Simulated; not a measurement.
# Run report: Cd₂SeS, single-point calculation (part 1 of 2)

System: Cd₂SeS (4 atoms in the cell).
Method: DFT, HSE06, plane waves, PAW, no spin polarisation (unnamed code).

The structure was built on a prototype by a generator; it need not be a known phase. The geometry comes from this level: r2SCAN. Figures and captions count atoms from 1; the log counts them from 0 in places.

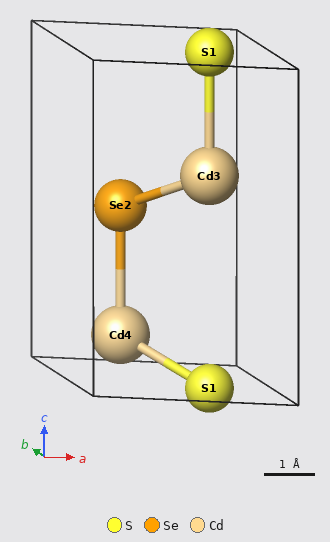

*The structure as given in the input (ball-and-stick view of the cell of the calculation, seen slightly off an axis; atoms are numbered from 1 in the order of the input).*

Near neighbours in the crystal (not all of them lie inside the picture): S has 4 Cd at 2.55 to 2.57 Å; Se has 4 Cd at 2.63 to 2.66 Å; Cd has 1 S at 2.55 Å and 3 Se at 2.63 Å; Cd has 3 S at 2.57 Å and 1 Se at 2.66 Å.

### Input file
```yaml
crystal:
  lattice:
    - [4.2505442062, 0.0, 0.0]
    - [-2.1252721031, 3.6810792625, 0.0]
    - [0.0, 0.0, 6.9294255932]
  atoms:
    - { symbol: S, position: [0.6666666667, 0.3333333333, 0.002832038] }
    - { symbol: Se, position: [0.3333333333, 0.6666666667, 0.4980485045] }
    - { symbol: Cd, position: [0.6666666667, 0.3333333333, 0.6351919988] }
    - { symbol: Cd, position: [0.3333333333, 0.6666666667, 0.1139274587] }
kpoints:
  mp_grid: { grid: [6, 6, 2] }
  band_path:
    path:
      - [0.0, 0.0, 0.0]
      - [0.5, 0.0, 0.0]
      - [0.3333333333, 0.3333333333, 0.0]
      - [0.0, 0.0, 0.5]
      - [0.5, 0.0, 0.5]
      - [0.3333333333, 0.3333333333, 0.5]
    npoints: 1
hamiltonian:
  xc: hse06
scf:
  occupations: { method: fixed }
  n_extra_bands: 5
output:
  forces: true
  stress: true
  eigenvalues: true
  write_density: true
  write_potential: true
  elf: true
  volumetric_format: npy
```

Launch command:
```bash
dft run input.yaml --threads 4 --pin off --max-ram 5529MiB --backend cpu --events-out ev --progress --plain --runs-dir out
```

### What the program printed
```
Warning: output.stress: scf.convergence.dr2_threshold = 1e-7 eV (the SCF's general default) is looser than the 4e-10 eV advised for a printed stress (1e-10 eV for each atom of the cell: 4). What an SCF threshold leaves in a stress goes as its square root, and in the free energy as the threshold itself, and one threshold admits the most on a small cell: of the crystals measured, under no hybrid functional and no lock of the moments, on runs that ended without the residual-converged pass, on stresses that held no estimate of that error, the worst erred by over 100 MPa in a component at 1e-7 eV an atom and by under 5 at 1e-10. Set scf.convergence.dr2_threshold to 4e-10 eV or tighter. The threshold is an SCF's pass mark: one that does not reach it within its budget of iterations ends unconverged, or closes short of it on a stop that the run arms, and scf.convergence.dr2_threshold's page says what that costs each kind of run
Warning: output.stress: scf.exx.energy_threshold = 1e-6 eV is looser than the 4e-8 eV advised for a stress under a hybrid functional (1e-8 eV for each atom of the cell: 4). Every SCF of the exchange loop can meet its threshold on dr2 while the loop round them stops early: no threshold on dr2 bounds what that leaves in the stress. Set scf.exx.energy_threshold to 4e-8 eV or tighter. The threshold is the loop's pass mark: a loop that does not reach it within its budget of cycles ends unconverged, and scf.exx.energy_threshold's page has the law
scf.n_extra_bands = 5 over 31 filled bands (N_el = 62.0): the run solves 36 bands
Engine: dft, x86_64-unknown-linux-gnu
Pseudopotentials: kind: paw
Pseudopotential: S, paw, valence charge 6, recommended cutoff 420 eV (normal), S.paw
Pseudopotential: Se, paw, valence charge 16, recommended cutoff 420 eV (normal), Se.paw
Pseudopotential: Cd, paw, valence charge 20, recommended cutoff 420 eV (normal), Cd.paw
Functional definition: HSE06
  parameter a = 0.25
  parameter omega = 0.11/bohr
  exchange = pbe_x - a*pbe_x_sr(omega) + a*exact_x_sr(omega)
  correlation = pbe_c
davidson cushion auto → on  (no smearing: the cushion is to keep the highest requested band from converging to the state above it; pin scf.eigensolver.cushion to override)
Crystal: 4 atoms, lattice volume = 108.422 Å³
Basis set: ecut = 420 eV, 2093 PW (Γ), exchange–correlation on 60×60×96 points (8 copies of the dense FFT grid, shifted against one another)
Bands: 36, of which v1, the nominal top of the filled ones, is band 31 counted from 1 (30 counted from 0)
Symmetry: 6 space group operations
Space group: P3m1 (ITA 156), of the structure as read, at distance tolerance 4.8e-5 Å
k-points: 14 of 72 (time reversal used)
Non-local potential: S, projectors of the file, l = 0: 2, l = 1: 2, l = 2: 2
Non-local potential: Se, projectors of the file, l = 0: 2, l = 1: 2, l = 2: 3, l = 3: 1
Non-local potential: Cd, projectors of the file, l = 0: 3, l = 1: 2, l = 2: 2, l = 3: 1
PAW form: soft (Blöchl's): semilocal exchange-correlation on the pseudo side does not see the compensation charge
PAW frozen core: S, regenerated for the run's functional, and the local potential with it (the file was generated under x = pbe(κ = 0.804, μ = 0.2195149727645171), c = pbe(β = 0.06672455060314922))
PAW frozen core: Se, regenerated for the run's functional, and the local potential with it (the file was generated under x = pbe(κ = 0.804, μ = 0.2195149727645171), c = pbe(β = 0.06672455060314922))
PAW frozen core: Cd, regenerated for the run's functional, and the local potential with it (the file was generated under x = pbe(κ = 0.804, μ = 0.2195149727645171), c = pbe(β = 0.06672455060314922))
PAW one-centre angular grid: S, 110 points (default); XC on 64 Gauss nodes
PAW one-centre angular grid: Se, 590 points (default); XC on 64 Gauss nodes
PAW one-centre angular grid: Cd, 590 points (default); XC on 64 Gauss nodes
Initial density: superposition of atomic densities (neutral atoms: chi_scale 0, normalization atom), corrected by the library's trained network
Initial wavefunctions: pseudopotential atomic-orbital guess
Functional: x = pbe(κ = 0.804, μ = 0.2195149727645171), c = pbe(β = 0.06672455060314922), warm-up for x = pbe(κ = 0.804, μ = 0.2195149727645171) + 0.25 (exact − pbe) at short range (hse, ω = 0.20786987370883472 Å⁻¹), c = pbe(β = 0.06672455060314922); HSE06 as pw.x's `hse` composes it (authors' and Libxc's form: `xc: wpbeh`)
SCF iter   1: F=—  HF=-22882.573679 eV  |F-HF|=—  |Δ(HF+E_count)|=         —  Δρ=1.24e-3  dr2=2.42e-3  ethr=1.77e-3  ⟨swp⟩=9.1  Hψ=2242  notcnv=0
preconditioner: auto → none  [insulator: Δε(μ)=0.727 eV  Ē_g=11.085 eV  n_scr=22 (ndim 8)  ℏωp=21.4 eV  f_vac=0.174]
iter 2 solved again at ethr=3.16e-7 eV; its pass at ethr=3.90e-6 eV (dr2=1.96e-4 eV) is discarded
SCF iter   2: F=—  HF=-22882.573409 eV  |F-HF|=—  |Δ(HF+E_count)|=   2.70e-4  Δρ=3.31e-4  dr2=1.99e-4  ethr=3.16e-7  ⟨swp⟩=2.6  Hψ=2785  notcnv=0
SCF iter   3: F=-22882.573443 eV  HF=-22882.573427 eV  |F-HF|=1.68e-5  |Δ(HF+E_count)|=   1.76e-5  Δρ=1.55e-4  dr2=4.21e-5  ethr=3.16e-7  ⟨swp⟩=4.0  Hψ=1334  notcnv=0
SCF 1 stopped early in 3 iterations: F = -22882.573443 eV  dr2 = 4.21e-5
  greatest PAW one-centre occupation: 1.000 electrons in one spin orbital (limit 2), on the Cd atom at site 2 (counted from 0), in its partial waves of l = 0
Initial density: handed on by an earlier stage of this run
Initial wavefunctions: those handed on with the density
Functional: x = pbe(κ = 0.804, μ = 0.2195149727645171) + 0.25 (exact − pbe) at short range (hse, ω = 0.20786987370883472 Å⁻¹), c = pbe(β = 0.06672455060314922); HSE06 as pw.x's `hse` composes it (authors' and Libxc's form: `xc: wpbeh`)
Exchange kernel: α = 0.2500, screened, ω = 0.2079 Å⁻¹, Wigner–Seitz truncation, v(0) = 1036.0501 eV·Å³, q-mesh 6×6×2, nearest image of the exchange supercell L = 13.86 Å, pair-density grid 20×20×30, without the augmentation charges, whose exchange is taken in its separable form by FFT convolution over the k-point mesh (sized by the pseudopotential files, 25×25×48 at the most), smooth part of the exact exchange by density-matrix convolution
Frozen-core exchange: fock
SCF iter   1: F=—  HF=-22892.300660 eV  |F-HF|=—  |Δ(HF+E_count)|=         —  Δρ=6.34e-3  dr2=3.50e-2  ethr=6.78e-7  ⟨swp⟩=7.9  Hψ=2573  notcnv=0
preconditioner: auto → none  [insulator: Δε(μ)=1.658 eV  Ē_g=13.032 eV  n_scr=22 (ndim 8)  ℏωp=21.4 eV  f_vac=0.172]
SCF iter   2: F=—  HF=-22892.287586 eV  |F-HF|=—  |Δ(HF+E_count)|=   1.31e-2  Δρ=2.37e-3  dr2=4.22e-3  ethr=6.78e-7  ⟨swp⟩=4.1  Hψ=2013  notcnv=0
SCF iter   3: F=—  HF=-22892.303736 eV  |F-HF|=—  |Δ(HF+E_count)|=   1.62e-2  Δρ=1.62e-3  dr2=1.87e-3  ethr=6.78e-7  ⟨swp⟩=4.0  Hψ=1895  notcnv=0
SCF iter   4: F=—  HF=-22892.303372 eV  |F-HF|=—  |Δ(HF+E_count)|=   3.64e-4  Δρ=4.87e-4  dr2=1.69e-4  ethr=6.78e-7  ⟨swp⟩=3.0  Hψ=1493  notcnv=0
SCF iter   5: F=—  HF=-22892.303684 eV  |F-HF|=—  |Δ(HF+E_count)|=   3.12e-4  Δρ=1.89e-4  dr2=6.68e-5  ethr=2.10e-7  ⟨swp⟩=3.9  Hψ=1370  notcnv=0
SCF iter   6: F=—  HF=-22892.303669 eV  |F-HF|=—  |Δ(HF+E_count)|=   1.48e-5  Δρ=6.05e-5  dr2=1.94e-5  ethr=1.02e-7  ⟨swp⟩=3.2  Hψ=1345  notcnv=0
SCF iter   7: F=-22892.303664 eV  HF=-22892.303665 eV  |F-HF|=3.65e-7  |Δ(HF+E_count)|=   4.65e-6  Δρ=1.51e-5  dr2=3.74e-6  ethr=2.56e-8  ⟨swp⟩=3.1  Hψ=1231  notcnv=0
SCF 2 stopped early in 7 iterations: F = -22892.303664 eV  dr2 = 3.74e-6
  Residual-converged pass: ⟨swp⟩=4.0  Hψ=1516  notcnv=0  max |occ|·‖R‖ = 6.6e-6 eV (tolerance 6.7e-6 eV)  dr2=3.73e-6  dr2_onsite=1.71e-8  max |Δocc| = 0.0e0
  greatest PAW one-centre occupation: 1.001 electrons in one spin orbital (limit 2), on the Cd atom at site 3 (counted from 0), in its partial waves of l = 1
hybrid outer 1: dexx = +1.897e-2 eV, tail = 9.06e-5 eV
Exchange kernel: α = 0.2500, screened, ω = 0.2079 Å⁻¹, Wigner–Seitz truncation, v(0) = 1036.0501 eV·Å³, q-mesh 6×6×2, nearest image of the exchange supercell L = 13.86 Å, pair-density grid 20×20×30, without the augmentation charges, whose exchange is taken in its separable form by FFT convolution over the k-point mesh (sized by the pseudopotential files, 25×25×48 at the most), smooth part of the exact exchange by density-matrix convolution
Frozen-core exchange: fock
SCF iter   1: F=—  HF=-22892.303910 eV  |F-HF|=—  |Δ(HF+E_count)|=         —  Δρ=4.85e-5  dr2=7.11e-7  ethr=7.31e-7  ⟨swp⟩=3.1  Hψ=1201  notcnv=0
preconditioner: auto → none  [insulator: Δε(μ)=1.696 eV  Ē_g=12.978 eV  n_scr=22 (ndim 8)  ℏωp=21.4 eV  f_vac=0.177]
SCF iter   2: F=—  HF=-22892.303910 eV  |F-HF|=—  |Δ(HF+E_count)|=   3.20e-7  Δρ=1.89e-5  dr2=2.62e-7  ethr=1.05e-9  ⟨swp⟩=4.1  Hψ=1797  notcnv=0
SCF iter   3: F=—  HF=-22892.303910 eV  |F-HF|=—  |Δ(HF+E_count)|=   4.55e-8  Δρ=8.95e-6  dr2=7.90e-8  ethr=3.22e-10  ⟨swp⟩=3.0  Hψ=1335  notcnv=0
SCF iter   4: F=—  HF=-22892.303910 eV  |F-HF|=—  |Δ(HF+E_count)|=   3.40e-7  Δρ=3.81e-6  dr2=2.14e-8  ethr=4.31e-11  ⟨swp⟩=5.4  Hψ=1739  notcnv=0  defer=2
SCF iter   5: F=-22892.303910 eV  HF=-22892.303910 eV  |F-HF|=5.29e-9  |Δ(HF+E_count)|=   4.61e-9  Δρ=1.66e-6  dr2=5.31e-9  ethr=3.04e-11  ⟨swp⟩=3.3  Hψ=1297  notcnv=0
SCF 3 converged in 5 iterations: F = -22892.303910 eV  dr2 = 5.31e-9
  Residual-converged pass: ⟨swp⟩=3.0  Hψ=1308  notcnv=0  max |occ|·‖R‖ = 6.0e-7 eV (tolerance 6.3e-7 eV)  dr2=5.36e-9  dr2_onsite=9.32e-10  max |Δocc| = 0.0e0
```

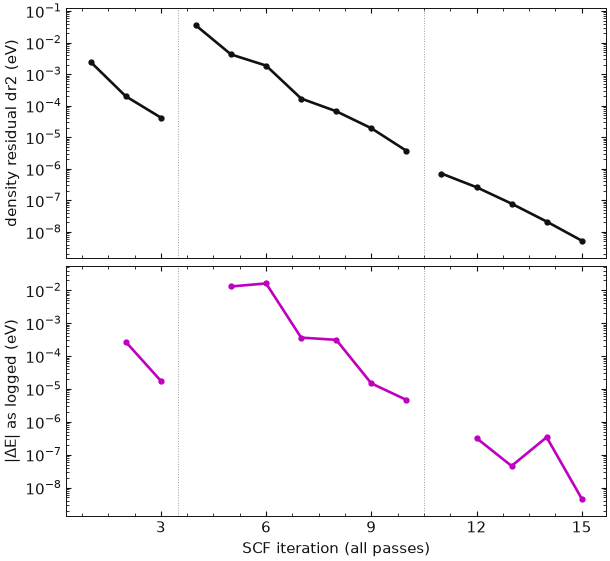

*Convergence of the self-consistent field: density residual dr2 and size of the energy change against the SCF iteration. The run starts with a semilocal functional; after that each stretch between dotted lines is one SCF of the hybrid functional between two exact rebuilds of the exchange operator by the outer loop. Early passes are stopped at a loose threshold.*

The passes take 3, 7 and 5 iterations.

```
hybrid outer 2: dexx = +6.550e-7 eV, tail = 6.31e-8 eV, Δε = 2.29e-3 eV (about 8.58e-5 eV left of the loop's levels), ΔF = 4.50e-3 eV/Å (tail 9.25e-4)
NSCF: frozen V_eff on 6 k-points
hybrid SCF converged: 2 outer / 12 inner (+3 warm-up), last move |dexx| = 6.55e-7 eV, tail = 6.31e-8 eV
Stability not checked: this state was not tested for a lower state beside it, because the functional holds exact exchange (a hybrid, or Hartree-Fock), whose exchange loop this test does not read (fock_operator; see scf.lower_state_search)
Free energy (F): -22892.303911 eV
Frozen-core exchange: fock
Harris-Foulkes:  -22892.303911 eV  (|F-HF|=5.29e-9)
Internal energy: -22892.303911 eV  (E = F + TS)
E sigma→0 (E₀):  -22892.303911 eV
Fermi energy:    6.395527 eV
--- Per-component energies (eV) ---
  E_band       = -1582.539253
  E_kinetic    = 1235.804316
  E_local      = -10690.678423  (includes V_loc(G=0)·N_el)
  E_nonlocal   = -499.195881
  E_hartree    = 5023.331801
  E_xc         = -443.300973
  E_vxc        = -499.186979  (∫ρ·V_xc dr)
  E_exx        = -256.214179  (= α·E_x^exact, valence–valence)
  E_paw        = -10543.415024  (= ΣΔE_a)
  E_vpaw       = -663.520206  (= ΣTr[D̂ρ^β])
  E_aug_tail   = -0.000555  (compensation charges beyond the density's cutoff)
  E_ewald      = -6716.266652
  E_core_change = -2.368339  (= ΣΔE_core)
  E_smearing   = -0.000000  (= −TS)
  E_closure    = -0.000001  (closes the sum)
  Σ components = -22892.303911   (vs F -22892.303911, Δ=0.00e0)
```

Timing: the HSE06 single point behind this (4 atoms in its input) needed 40 s on 4 threads of Intel Xeon Platinum 8488C (Sapphire Rapids), with a peak memory of 2.1 GiB. The host was shared with other jobs. The unnamed code was a development build.
